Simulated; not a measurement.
```yaml
atoms:
  - { symbol: B, position_ang: [0.0000, 0.0000, -0.2113] }
  - { symbol: F, position_ang: [0.0000, 0.0000, -1.4960] }
  - { symbol: Si, position_ang: [0.0000, 0.0000, 1.7072] }
```

Geometry: PBE0-D3(BJ)/def2-SVP.

Theory: isolated molecule in a Gaussian basis; Kohn-Sham density functional theory, functional PBE0.

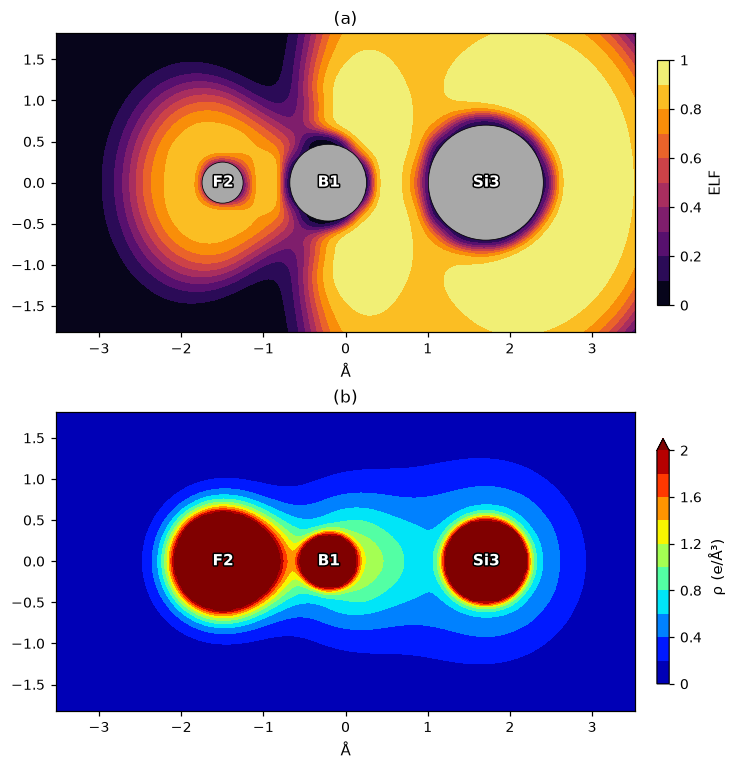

BFSi (SMILES FB=[Si]). (a) electron localisation function; (b) total electron density on a plane that holds the molecular axis. Grey discs cover the atomic cores in the ELF map.

> What does the map show?

The section cuts through B, F and Si sites.
B–F (1.28 Å): the density is about 2.4 e/Å³ at the midpoint; the ELF peaks at about 0.85 between the atoms; a short, strongly polar bond.
Si–B (1.92 Å): ρ is about 0.78 e/Å³ halfway; the ELF peaks at about 0.95 between the atoms (a covalent bond).
The ELF also peaks beside Si3 and F2, away from the bonds: lone-pair regions.

Time and hardware: the run behind this (3 atoms in its input) needed 1.7 s (wall time) on one thread of Intel Xeon Platinum 8488C (Sapphire Rapids). The host was shared, so the time is rough. The program was a development build.
